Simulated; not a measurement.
```sh
dft run in.yaml --threads 2 --pin off --events-out ev --progress --plain --max-ram 4352MiB
```

```yaml
crystal:
  periodic: [false, false, false]
  atoms:
    - {symbol: F, position_ang: [-0.605915, -1.680843, 1.115771]}
    - {symbol: Si, position_ang: [0.633332, -0.447719, 0.172892]}
    - {symbol: F, position_ang: [1.299015, -1.636854, -0.618950]}
    - {symbol: Si, position_ang: [-0.615571, 1.151956, -1.151498]}
    - {symbol: H, position_ang: [1.420280, -0.162572, 1.394511]}
    - {symbol: H, position_ang: [-0.363403, -2.568778, 1.312286]}
    - {symbol: H, position_ang: [-1.832557, 0.590728, -0.425644]}
basis:
  gaussian: {orbitals: def2-TZVPP}
total_charge: 1
hamiltonian: {xc: {name: B3LYP}, dispersion: d4}
```

What structure does this define?

Formula F₂H₃Si₂⁺. This geometry has C1 symmetry. Coordination, clear cases only: 1 F bent; 1 Si bent.

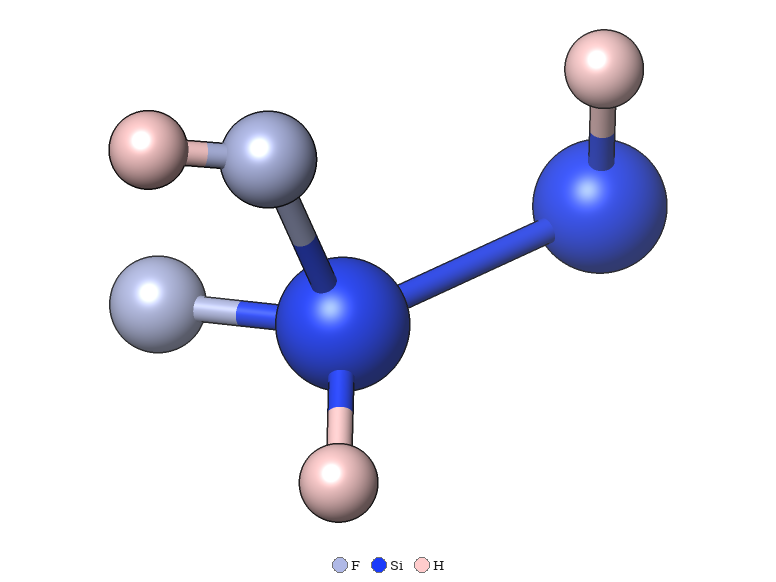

The B3LYP-D4/def2-TZVPP run behind this (7 atoms in its input) took 3 s (wall time) on 2 threads of Arm Neoverse V1. The host was shared with other jobs. The program was a development build.
